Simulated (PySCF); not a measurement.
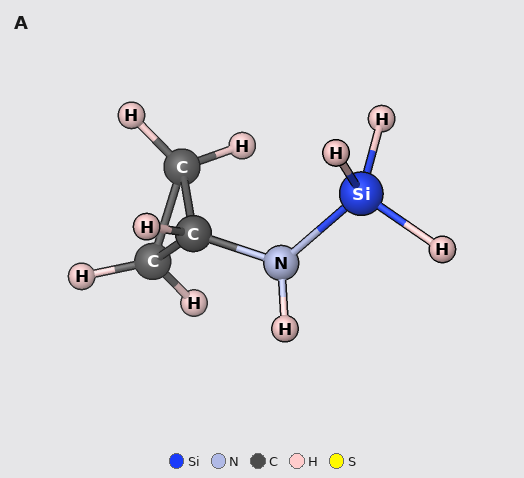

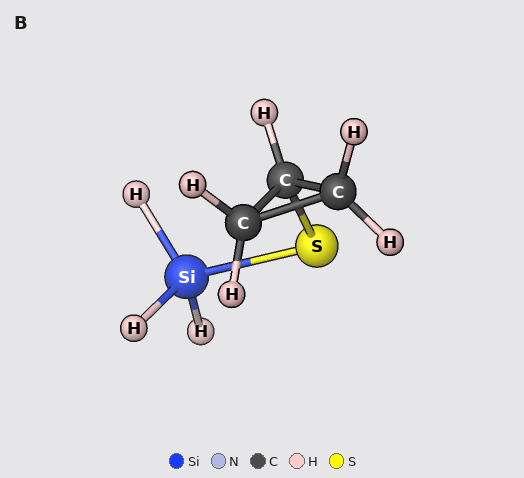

Two related species, optimised with PBE0-D3(BJ)/def2-SVP; properties computed with PySCF 2.14.0. Both: charge 0, singlet.

**Identify both.**

A is C3H9NSi ([SiH3]NC1CC1), B is C3H8SSi ([SiH3]SC1CC1).

Compare them. With PBE0/cc-pVTZ: dipole moment (D), HOMO–LUMO gap (eV), HOMO energy (Kohn–Sham orbital) (eV), shielding of Si (ppm), Hirshfeld charge of Si (e), IAO charge of Si (e). With PBE0-D3(BJ)/def2-SVP: mean Si–H length (Å).

| quantity | A | B |
| --- | --- | --- |
| dipole moment (D) | 1.09 | 1.58 |
| HOMO–LUMO gap (eV) | 7.57 | 7.28 |
| HOMO energy (Kohn–Sham orbital) (eV) | −6.82 | −6.93 |
| shielding of Si (ppm) | 410.9 | 410.9 |
| Hirshfeld charge of Si (e) | 0.33 | 0.27 |
| IAO charge of Si (e) | 0.73 | 0.53 |
| mean Si–H length (Å) | 1.497 | 1.494 |

Each is one conformer, and no frequency run is at hand to confirm it as a minimum.

Time and hardware: 4 timed runs behind this (inputs of 13 to 14 atoms) needed 30 to 76 s of wall time each, on one thread of Arm Neoverse V1 or Arm Neoverse V2. The hosts were shared with other jobs, which can slow a run.
